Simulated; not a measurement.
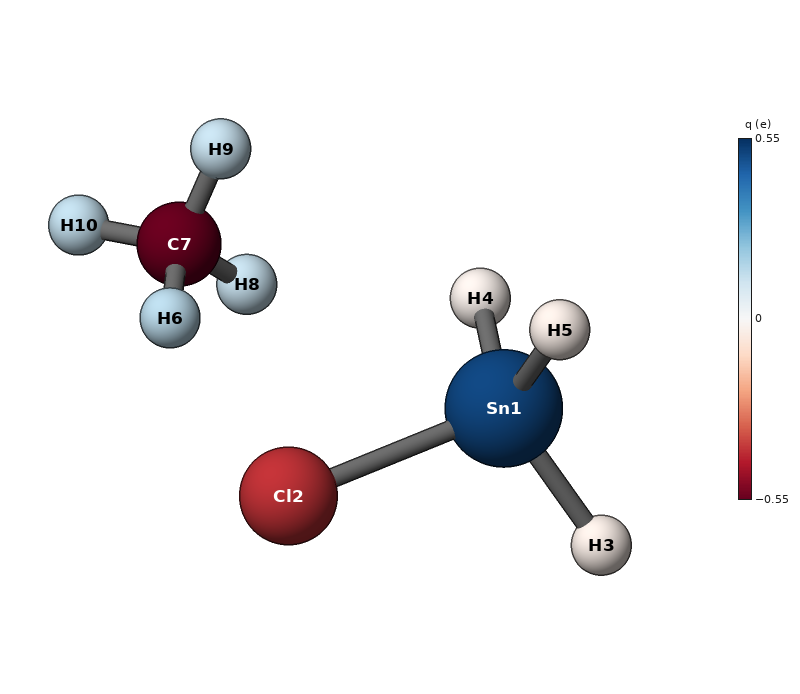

Atoms are coloured by their Mulliken charges. The computed structure is the end point of a PBE0-D4/def2-TZVP optimisation. No frequency run is at hand to confirm it as a minimum. Level of theory: RKS PBE0-D4/def2-TZVP, core potentials on Sn.

> Which atom carries the highest charge (most positive or least negative)?

Sn1 (0.50 e).

> And the lowest?

C7 (−0.54 e).

List the Mulliken charges.

| atom | value (e) |
| --- | --- |
| Sn1 | 0.50 |
| Cl2 | −0.40 |
| H3 | −0.03 |
| H4 | −0.03 |
| H5 | −0.03 |
| H6 | 0.15 |
| C7 | −0.54 |
| H8 | 0.13 |
| H9 | 0.13 |
| H10 | 0.14 |

Mulliken values depend strongly on the basis set and can even reverse the polarity of a bond.

Time and hardware: a run of the PBE0-D4/def2-TZVP calculation behind this (10 atoms in its input) took 31 s of wall time on 4 threads of Arm Neoverse V2. The host was shared, and the program was a development build.
